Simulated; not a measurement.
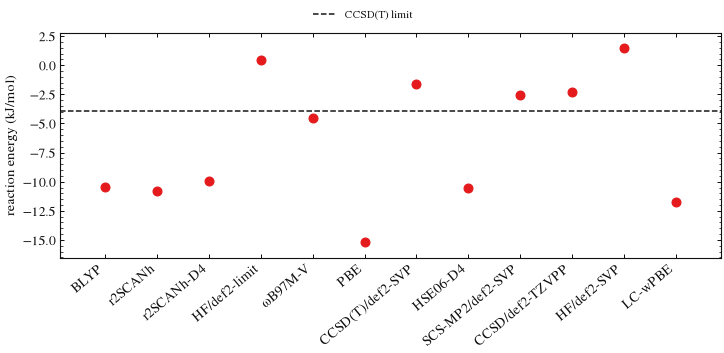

Electronic reaction energy of CH₈B₂N₂ (BNBNC) + H₂S (S) → CH₆BNS (CNBS) + BNH₄ (BN) (SMILES in brackets) at several levels (functionals in def2-TZVPP unless a basis is named), isolated molecules at PBE0-D4 triple-zeta geometries, minima by their frequencies, no zero-point or thermal terms. The line is frozen-core CCSD(T) at the basis limit (MP2 extrapolated from triple and quadruple zeta, plus CCSD(T) less MP2 in a smaller set). No dispersion term is added to BLYP, r2SCANh, PBE and LC-wPBE. The distance of CCSD(T)/def2-SVP, SCS-MP2/def2-SVP, CCSD/def2-TZVPP and HF/def2-SVP to the limit includes basis error.

> What do zero-point energy and temperature add?

Zero-point change 7.2 kJ/mol; at 298.15 K and 1 bar the CCSD(T) limit plus thermal terms gives an enthalpy of reaction of 2.3 and a free energy of −0.1 kJ/mol (harmonic PBE0-D4 modes, ideal gas).

> What range do the values span, the line included?

From −15.2 kJ/mol (PBE) to 1.5 kJ/mol (HF/def2-SVP).

Note: one conformer of each flexible molecule.
